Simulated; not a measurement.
# Na2S (Fm-3m): how far a G0W0 gap depends on its settings

How well converged is a G0W0 gap of Na2S built on the antifluorite prototype?

Code: the unnamed code. G0W0, plane waves. Spin-unpolarised throughout; all numbers are computed.

5 further runs of the same task are left out: 5 that didn't finish.

## (1) The system as given

The cell was relaxed beforehand with r2SCAN.

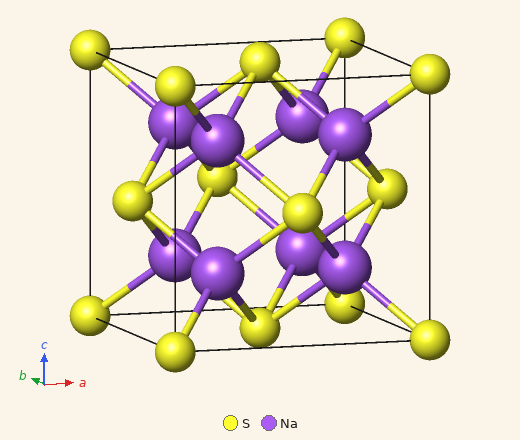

The structure, slightly off an axis: sulfur yellow, sodium purple. The conventional cell is drawn.

Structure file:

```xyz
3
Lattice="0.0000 3.2554 3.2554 3.2554 0.0000 3.2554 3.2554 3.2554 0.0000" Properties=species:S:1:pos:R:3 pbc="T T T"
S     0.0000    0.0000    0.0000
Na    1.6277    1.6277    1.6277
Na    4.8831    4.8831    4.8831
```

## (2) From HSE06, 60 empty bands, 80 eV, q_mesh [1, 1, 1]

Contents of input.yaml:

```yaml
crystal:
  lattice:
    - [0.0, 3.2554324741, 3.2554324741]
    - [3.2554324741, 0.0, 3.2554324741]
    - [3.2554324741, 3.2554324741, 0.0]
  atoms:
    - { symbol: S, position: [0.0, 0.0, 0.0] }
    - { symbol: Na, position: [0.25, 0.25, 0.25] }
    - { symbol: Na, position: [0.75, 0.75, 0.75] }
kpoints:
  mp_grid: { grid: [2, 2, 2] }
hamiltonian:
  xc: hse06
scf:
  occupations: { method: fixed }
gw:
  n_empty_bands: 60
  ecut_chi: 80
  qp_bands: [v1, c1]
  qp_kpoints: band_edges
  screening: { model: contour_deformation }
  q_mesh: [1, 1, 1]
```

On the command line:

```
> dft run input.yaml --threads 4 --pin off --max-ram 3686MiB --backend cpu --events-out ev --progress --plain --runs-dir out
```

What it wrote:

```text
Warning: RAYON_NUM_THREADS=4 ignored (pool sized by the plan → 4); use --threads N
exact exchange: scf.exx.singularity resolves to wigner_seitz, which cuts the screened interaction at the faces of the exchange supercell's Wigner-Seitz cell, so that each pair interacts once, at the shortest of its separations (the periodic images that this leaves out come, for a point-like exchange hole, to about 0.032 eV on a filled level). The cut falls within the interaction's reach, and what an exchange supercell this small leaves in the energy, the band gaps and, where it is computed, the pressure is not bounded here. The exchange supercell (the smallest cell that an SCF of this deck is solved on times the 2×2×2 mesh of the exchange sum) has its nearest image at L = 9.21 Å, 1.91 times the interaction's range 1/ω = 4.81 Å. A denser mesh of the exchange sum (kpoints.mp_grid; where a k-mesh is refused, the cell repeated along its short axes), shrinks what is left. The k-mesh (kpoints.mp_grid) can leave an error of its own, as it does under a semilocal functional: two runs of this structure under PBE, one on that k-mesh and one on a denser one or on the cell repeated (per cell), show about how large it is in the energy; in a metal the hybrid's can be larger than they show. Converge the k-mesh under the hybrid itself. See scf.exx.q_mesh
Engine: dft, x86_64-unknown-linux-gnu
Pseudopotentials: kind: paw
Pseudopotential: S, paw, valence charge 6, recommended cutoff 420 eV (normal), S.paw
Pseudopotential: Na, paw, valence charge 9, recommended cutoff 420 eV (normal), Na.paw
Functional definition: HSE06
  parameter a = 0.25
  parameter omega = 0.11/bohr
  exchange = pbe_x - a*pbe_x_sr(omega) + a*exact_x_sr(omega)
  correlation = pbe_c
davidson cushion auto → on  (no smearing: the cushion is to keep the highest requested band from converging to the state above it; pin scf.eigensolver.cushion to override)
Crystal: 3 atoms, lattice volume = 69.001 Å³
Basis set: ecut = 420 eV, 1363 PW (Γ)
Bands: 16, of which v1, the nominal top of the filled ones, is band 12 counted from 1 (11 counted from 0)
Symmetry: 48 space group operations
Space group: Fm-3m (ITA 225), of the structure as read, at distance tolerance 4.1e-5 Å
k-points: 3 of 8
Non-local potential: S, projectors of the file, l = 0: 2, l = 1: 2, l = 2: 2
Non-local potential: Na, projectors of the file, l = 0: 3, l = 1: 2, l = 2: 1
PAW form: soft (Blöchl's): semilocal exchange-correlation on the pseudo side does not see the compensation charge
PAW frozen core: S, regenerated for the run's functional, and the local potential with it (the file was generated under x = pbe(κ = 0.804, μ = 0.2195149727645171), c = pbe(β = 0.06672455060314922))
PAW frozen core: Na, regenerated for the run's functional, and the local potential with it (the file was generated under x = pbe(κ = 0.804, μ = 0.2195149727645171), c = pbe(β = 0.06672455060314922))
PAW one-centre angular grid: S, 110 points (default); XC on 64 Gauss nodes
PAW one-centre angular grid: Na, 110 points (default); XC on 96 Gauss nodes
Initial density: superposition of atomic densities (neutral atoms: chi_scale 0, normalization atom), corrected by the library's trained network
Initial wavefunctions: pseudopotential atomic-orbital guess
Functional: x = pbe(κ = 0.804, μ = 0.2195149727645171), c = pbe(β = 0.06672455060314922), warm-up for x = pbe(κ = 0.804, μ = 0.2195149727645171) + 0.25 (exact − pbe) at short range (hse, ω = 0.20786987370883472 Å⁻¹), c = pbe(β = 0.06672455060314922); HSE06 as pw.x's `hse` composes it (authors' and Libxc's form: `xc: wpbeh`)
SCF iter   1: F=—  HF=-3877.823140 eV  |F-HF|=—  |Δ(HF+E_count)|=         —  Δρ=3.54e-3  dr2=2.24e-2  ethr=1.77e-3  ⟨swp⟩=10.3  Hψ=220  notcnv=0
preconditioner: auto → none  [insulator: Δε(μ)=2.510 eV  Ē_g=9.593 eV  n_scr=14 (ndim 8)  ℏωp=12.6 eV  f_vac=0.119]
iter 2 solved again at ethr=6.31e-6 eV; its pass at ethr=9.34e-5 eV (dr2=1.51e-3 eV) is discarded
SCF iter   2: F=—  HF=-3877.818000 eV  |F-HF|=—  |Δ(HF+E_count)|=   5.14e-3  Δρ=1.55e-3  dr2=1.50e-3  ethr=6.31e-6  ⟨swp⟩=2.3  Hψ=242  notcnv=0  defer=1
SCF iter   3: F=-3877.818108 eV  HF=-3877.817970 eV  |F-HF|=1.37e-4  |Δ(HF+E_count)|=   3.02e-5  Δρ=6.09e-4  dr2=2.90e-4  ethr=6.25e-6  ⟨swp⟩=3.0  Hψ=125  notcnv=0
SCF 1 stopped early in 3 iterations: F = -3877.818108 eV  dr2 = 2.90e-4
Initial density: handed on by an earlier stage of this run
Initial wavefunctions: those handed on with the density
Functional: x = pbe(κ = 0.804, μ = 0.2195149727645171) + 0.25 (exact − pbe) at short range (hse, ω = 0.20786987370883472 Å⁻¹), c = pbe(β = 0.06672455060314922); HSE06 as pw.x's `hse` composes it (authors' and Libxc's form: `xc: wpbeh`)
Exchange kernel: α = 0.2500, screened, ω = 0.2079 Å⁻¹, Wigner–Seitz truncation, v(0) = 808.1168 eV·Å³, q-mesh 2×2×2, nearest image of the exchange supercell L = 9.21 Å, pair-density grid 18×18×18, without the augmentation charges, whose exchange is taken in its separable form by FFT convolution over the k-point mesh (sized by the pseudopotential files, 27×27×27 at the most), smooth part of the exact exchange by density-matrix convolution
Frozen-core exchange: fock
SCF iter   1: F=—  HF=-3878.855989 eV  |F-HF|=—  |Δ(HF+E_count)|=         —  Δρ=5.47e-3  dr2=1.24e-2  ethr=1.21e-5  ⟨swp⟩=5.0  Hψ=206  notcnv=0
preconditioner: auto → none  [insulator: Δε(μ)=3.512 eV  Ē_g=10.974 eV  n_scr=14 (ndim 8)  ℏωp=12.6 eV  f_vac=0.130]
SCF iter   2: F=—  HF=-3878.849841 eV  |F-HF|=—  |Δ(HF+E_count)|=   6.15e-3  Δρ=1.31e-3  dr2=1.29e-3  ethr=1.21e-5  ⟨swp⟩=3.0  Hψ=144  notcnv=0
SCF iter   3: F=—  HF=-3878.852450 eV  |F-HF|=—  |Δ(HF+E_count)|=   2.61e-3  Δρ=6.41e-4  dr2=2.44e-4  ethr=4.30e-6  ⟨swp⟩=3.0  Hψ=125  notcnv=0
SCF iter   4: F=—  HF=-3878.852393 eV  |F-HF|=—  |Δ(HF+E_count)|=   5.76e-5  Δρ=9.98e-5  dr2=7.24e-6  ethr=9.66e-7  ⟨swp⟩=3.0  Hψ=127  notcnv=0
SCF iter   5: F=-3878.852394 eV  HF=-3878.852394 eV  |F-HF|=3.36e-8  |Δ(HF+E_count)|=   1.23e-6  Δρ=1.04e-5  dr2=9.64e-7  ethr=2.64e-8  ⟨swp⟩=3.3  Hψ=131  notcnv=0
SCF 2 stopped early in 5 iterations: F = -3878.852394 eV  dr2 = 9.64e-7
hybrid outer 1: dexx = +2.843e-3 eV, tail = 1.20e-5 eV
Exchange kernel: α = 0.2500, screened, ω = 0.2079 Å⁻¹, Wigner–Seitz truncation, v(0) = 808.1168 eV·Å³, q-mesh 2×2×2, nearest image of the exchange supercell L = 9.21 Å, pair-density grid 18×18×18, without the augmentation charges, whose exchange is taken in its separable form by FFT convolution over the k-point mesh (sized by the pseudopotential files, 27×27×27 at the most), smooth part of the exact exchange by density-matrix convolution
Frozen-core exchange: fock
SCF iter   1: F=—  HF=-3878.852290 eV  |F-HF|=—  |Δ(HF+E_count)|=         —  Δρ=5.02e-5  dr2=7.93e-7  ethr=2.49e-7  ⟨swp⟩=2.0  Hψ=108  notcnv=0
preconditioner: auto → none  [insulator: Δε(μ)=3.547 eV  Ē_g=10.989 eV  n_scr=14 (ndim 8)  ℏωp=12.6 eV  f_vac=0.141]
iter 2 solved again at ethr=1.37e-10 eV; its pass at ethr=3.12e-9 eV (dr2=3.29e-8 eV) is discarded
SCF iter   2: F=-3878.852289 eV  HF=-3878.852289 eV  |F-HF|=3.29e-8  |Δ(HF+E_count)|=   2.78e-7  Δρ=9.36e-6  dr2=4.47e-8  ethr=1.37e-10  ⟨swp⟩=2.3  Hψ=262  notcnv=0  defer=1
SCF 3 converged in 2 iterations: F = -3878.852289 eV  dr2 = 4.47e-8
hybrid outer 2: dexx = +1.247e-7 eV, tail = 1.43e-7 eV, Δε = 2.75e-3 eV (about 4.29e-4 eV left of the loop's levels)
NSCF: frozen V_eff on 3 k-points
Exchange-term sweep: 0 of 3 (spin, k) points
Exchange-term sweep: 1 of 3 (spin, k) points
Exchange-term sweep: 2 of 3 (spin, k) points
Exchange-term sweep: 3 of 3 (spin, k) points
G₀W₀ screening: q 1/1
G₀W₀ self-energy: k 1/3
G₀W₀ self-energy: k 2/3
G₀W₀ self-energy: k 3/3
NSCF: frozen V_eff on 1 k-points
NSCF: frozen V_eff on 1 k-points
hybrid SCF converged: 2 outer / 7 inner (+3 warm-up), last move |dexx| = 1.25e-7 eV, tail = 1.43e-7 eV
Stability not checked: this state was not tested for a lower state beside it, because the functional holds exact exchange (a hybrid, or Hartree-Fock), whose exchange loop this test does not read (fock_operator; see scf.lower_state_search)
Free energy (F): -3878.852289 eV
Frozen-core exchange: fock
Harris-Foulkes:  -3878.852289 eV  (|F-HF|=3.29e-8)
Internal energy: -3878.852289 eV  (E = F + TS)
E sigma→0 (E₀):  -3878.852289 eV
Fermi energy:    1.528883 eV
--- Per-component energies (eV) ---
  E_band       = -502.298235
  E_kinetic    = 351.679760
  E_local      = -2815.994108  (includes V_loc(G=0)·N_el)
  E_nonlocal   = 258.795158
  E_hartree    = 1021.871438
  E_xc         = -142.416802
  E_vxc        = -152.291524  (∫ρ·V_xc dr)
  E_exx        = -97.466802  (= α·E_x^exact, valence–valence)
  E_paw        = -1064.531626  (= ΣΔE_a)
  E_vpaw       = 6.707185  (= ΣTr[D̂ρ^β])
  E_aug_tail   = -0.000041  (compensation charges beyond the density's cutoff)
  E_ewald      = -1390.628094
  E_core_change = -0.161173  (= ΣΔE_core)
  E_smearing   = -0.000000  (= −TS)
  E_closure    = -0.000000  (closes the sum)
  Σ components = -3878.852289   (vs F -3878.852289, Δ=-4.55e-13)
--- Band table (eV) ---
  k-point 0: bands = ["-52.9268", "-52.9149", "-23.1220", "-23.1220", "-23.1220", "-23.0699", "-23.0699", "-23.0699", "-9.5949", "1.5289", "1.5289", "1.5289", "5.0766", "10.4292"]
  k-point 1: bands = ["-52.9207", "-52.9207", "-23.1057", "-23.1000", "-23.0982", "-23.0982", "-23.0959", "-23.0959", "-9.3181", "-0.2181", "1.3847", "1.3847", "7.4527", "9.1504"]
  k-point 2: bands = ["-52.9227", "-52.9187", "-23.1490", "-23.1341", "-23.1341", "-23.0627", "-23.0627", "-23.0564", "-9.2314", "-0.0365", "1.0285", "1.0285", "6.2960", "8.6565"]
  guard bands above this table: 2 of the run's 16 bands. The solve was not asked for them (output.publish_guard_bands: true or output.eigenvalues: true publishes all)
--- G₀W₀: contour deformation, 6 samples at zero and on the imaginary axis and 1 off it, 1 q-point, 60 empty bands' worth ---
  eigenvalues of the whole cell's RPA ε∞ on this k-mesh (on a slab, of 1 + 4πα/V) = 3.9149, 3.9149, 3.9149; static W/v taken at q = 0 is 0.255435
  gw.qp_kpoints: band_edges: 3 of 3 stored k-points solved, in 1 pass; an edge of the gap read off the rows below is read off those points alone
    ik  band        ε_KS         Σx   Σc(E_QP)       V_xc       Z   E_QP_lin       E_QP  E_QP is
     0    12      1.5289   -19.3051     4.0758   -14.7385  0.7138     1.0309     1.0380  root
     0    13      5.0766    -3.4467    -4.3705    -7.8264  0.7433     5.0858     5.0858  root
     1    12      1.3847   -19.0883     3.9852   -14.6825  0.7153     0.9590     0.9642  root
     1    13      7.4527    -3.4200    -4.6456    -8.2672  0.7414     7.6555     7.6543  root
     2    12      1.0285   -18.4809     3.8099   -14.2837  0.7182     0.6369     0.6412  root
     2    13      6.2960    -2.1078    -4.2520    -6.0415  0.7455     5.9803     5.9777  root
```

It took 13 s on 4 threads of an x86-64 CPU, shared host; peak memory 0.42 GiB.

On its 2×2×2 mesh the gap goes from 3.55 eV (HSE06) to 4.05 eV, a shift of +0.50 eV, with 60 empty bands and a screening cutoff of 80 eV. The renormalisation factors Z of the two edge bands lie between 0.71 and 0.75.

## (3) From PBE, 60 empty bands, 80 eV, plasmon_pole_fit_frequency 5

input.yaml, as its differences from that of step 2:

```diff
@@ -12,3 +12,3 @@
 hamiltonian:
-  xc: hse06
+  xc: pbe
 scf:
@@ -20,3 +20,3 @@
   qp_kpoints: band_edges
-  screening: { model: contour_deformation }
-  q_mesh: [1, 1, 1]
+  screening: { model: godby_needs }
+  plasmon_pole_fit_frequency: 5
```

On the command line:

```
> dft run input.yaml --threads 4 --pin off --max-ram 3686MiB --backend cpu --events-out ev --progress --plain --runs-dir out
```

What it wrote:

```text
Warning: RAYON_NUM_THREADS=4 ignored (pool sized by the plan → 4); use --threads N
Engine: dft, x86_64-unknown-linux-gnu
Pseudopotentials: kind: paw
Pseudopotential: S, paw, valence charge 6, recommended cutoff 420 eV (normal), S.paw
Pseudopotential: Na, paw, valence charge 9, recommended cutoff 420 eV (normal), Na.paw
Functional definition: PBE
  parameter kappa = 0.804
  parameter beta = 0.06672455060314922
  exchange = pbe_x(kappa = kappa, mu = beta*pi^2/3)
  correlation = pbe_c(beta = beta)
Crystal: 3 atoms, lattice volume = 69.001 Å³
Basis set: ecut = 420 eV, 1363 PW (Γ)
Bands: 16, of which v1, the nominal top of the filled ones, is band 12 counted from 1 (11 counted from 0)
Symmetry: 48 space group operations
Space group: Fm-3m (ITA 225), of the structure as read, at distance tolerance 4.1e-5 Å
k-points: 3 of 8
Non-local potential: S, projectors of the file, l = 0: 2, l = 1: 2, l = 2: 2
Non-local potential: Na, projectors of the file, l = 0: 3, l = 1: 2, l = 2: 1
PAW form: soft (Blöchl's): semilocal exchange-correlation on the pseudo side does not see the compensation charge
PAW one-centre angular grid: S, 110 points (default); XC on 64 Gauss nodes
PAW one-centre angular grid: Na, 110 points (default); XC on 64 Gauss nodes
Initial density: superposition of atomic densities (neutral atoms: chi_scale 0, normalization atom), corrected by the library's trained network
Initial wavefunctions: pseudopotential atomic-orbital guess
Functional: x = pbe(κ = 0.804, μ = 0.2195149727645171), c = pbe(β = 0.06672455060314922)
SCF iter   1: F=—  HF=-3877.827945 eV  |F-HF|=—  |Δ(HF+E_count)|=         —  Δρ=3.94e-3  dr2=2.71e-2  ethr=1.77e-3  ⟨swp⟩=4.0  Hψ=199  notcnv=0  defer=4
preconditioner: auto → none  [insulator: Δε(μ)=2.517 eV  Ē_g=9.601 eV  n_scr=14 (ndim 8)  ℏωp=12.6 eV  f_vac=0.119  ε∞_Penn≈2.7]
SCF iter   2: F=—  HF=-3877.820415 eV  |F-HF|=—  |Δ(HF+E_count)|=   7.53e-3  Δρ=1.69e-3  dr2=1.90e-3  ethr=1.13e-4  ⟨swp⟩=2.3  Hψ=95  notcnv=0  defer=4
SCF iter   3: F=—  HF=-3877.820239 eV  |F-HF|=—  |Δ(HF+E_count)|=   1.77e-4  Δρ=6.23e-4  dr2=2.93e-4  ethr=7.93e-6  ⟨swp⟩=2.0  Hψ=67  notcnv=0  defer=4
SCF iter   4: F=—  HF=-3877.820424 eV  |F-HF|=—  |Δ(HF+E_count)|=   1.86e-4  Δρ=6.40e-5  dr2=3.64e-6  ethr=1.22e-6  ⟨swp⟩=2.0  Hψ=66  notcnv=0  defer=4
SCF iter   5: F=—  HF=-3877.820427 eV  |F-HF|=—  |Δ(HF+E_count)|=   2.93e-6  Δρ=1.66e-5  dr2=1.97e-7  ethr=1.52e-8  ⟨swp⟩=2.3  Hψ=80  notcnv=0
SCF iter   6: F=-3877.820428 eV  HF=-3877.820428 eV  |F-HF|=1.09e-8  |Δ(HF+E_count)|=   4.53e-7  Δρ=5.55e-6  dr2=2.20e-8  ethr=4.17e-10  ⟨swp⟩=4.7  Hψ=163  notcnv=0
SCF 1 converged in 6 iterations: F = -3877.820428 eV  dr2 = 2.20e-8
NSCF: frozen V_eff on 3 k-points
G₀W₀ screening: q 1/3
G₀W₀ screening: q 2/3
G₀W₀ screening: q 3/3
G₀W₀ self-energy: k 1/3
G₀W₀ self-energy: k 2/3
G₀W₀ self-energy: k 3/3
NSCF: frozen V_eff on 1 k-points
NSCF: frozen V_eff on 1 k-points
SCF converged after 6 iterations
Free energy (F): -3877.820428 eV
Harris-Foulkes:  -3877.820428 eV  (|F-HF|=1.09e-8)
Internal energy: -3877.820428 eV  (E = F + TS)
E sigma→0 (E₀):  -3877.820428 eV
Fermi energy:    2.313735 eV
--- Per-component energies (eV) ---
  E_band       = -439.472017
  E_kinetic    = 351.150706
  E_local      = -2811.936410  (includes V_loc(G=0)·N_el)
  E_nonlocal   = 258.518271
  E_hartree    = 1018.626408
  E_xc         = -177.009553
  E_vxc        = -190.128922  (∫ρ·V_xc dr)
  E_paw        = -1126.541712  (= ΣΔE_a)
  E_vpaw       = -84.332418  (= ΣTr[D̂ρ^β])
  E_aug_tail   = -0.000042  (compensation charges beyond the density's cutoff)
  E_ewald      = -1390.628094
  E_smearing   = -0.000000  (= −TS)
  E_closure    = 0.000000  (closes the sum)
  Σ components = -3877.820428   (vs F -3877.820428, Δ=0.00e0)
--- Band table (eV) ---
  k-point 0: bands = ["-48.2118", "-48.1994", "-20.1565", "-20.1565", "-20.1565", "-20.1011", "-20.1011", "-20.1011", "-7.8073", "2.3137", "2.3137", "2.3137", "4.7613", "9.9596", "9.9596", "9.9596"]
  k-point 1: bands = ["-48.2055", "-48.2055", "-20.1378", "-20.1325", "-20.1306", "-20.1306", "-20.1289", "-20.1289", "-7.5467", "0.6014", "2.1760", "2.1760", "7.0370", "8.8037", "9.3605", "9.3605"]
  k-point 2: bands = ["-48.2076", "-48.2034", "-20.1835", "-20.1681", "-20.1681", "-20.0936", "-20.0936", "-20.0869", "-7.4651", "0.7807", "1.8339", "1.8339", "6.0725", "8.2164", "10.8328", "12.0883"]
--- G₀W₀: ω_p = 5.0000 eV, 8 q-points, 60 empty bands' worth ---
  eigenvalues of the whole cell's RPA ε∞ on this k-mesh (on a slab, of 1 + 4πα/V) = 5.7826, 5.7826, 5.7826; static W/v taken at q = 0 is 0.172932
  GN-PPA: 24994/99793 pairs with Re ω̃² < 0 across q-mesh
  gw.qp_kpoints: band_edges: 3 of 3 stored k-points solved, in 1 pass; an edge of the gap read off the rows below is read off those points alone
    ik  band        ε_KS         Σx   Σc(E_QP)       V_xc       Z   E_QP_lin       E_QP  E_QP is
     0    12      2.3137   -17.7154     2.9857   -13.9834  0.7252     1.5574     1.5675  root
     0    13      4.7613    -4.4670    -3.4421    -8.3407  0.7633     5.1962     5.1929  root
     1    12      2.1760   -17.6827     2.9969   -13.9203  0.7246     1.3991     1.4105  root
     1    13      7.0370    -4.5234    -3.6843    -8.8349  0.7760     7.6809     7.6642  root
     2    12      1.8339   -17.3093     3.0048   -13.4805  0.7257     0.9917     1.0100  root
     2    13      6.0725    -2.9292    -3.3161    -6.4434  0.7662     6.2712     6.2705  root
```

Run time: 2.1 s. Hardware: 4 threads of an x86-64 CPU, shared host; peak memory 0.32 GiB.

With 60 empty bands and 80 eV for the screening, the 2×2×2 mesh shows 2.45 eV for PBE and 3.63 eV for the quasiparticles (+1.18 eV). The renormalisation factors Z of the two edge bands lie between 0.72 and 0.78.

(Part 1 of 2 ends here.)
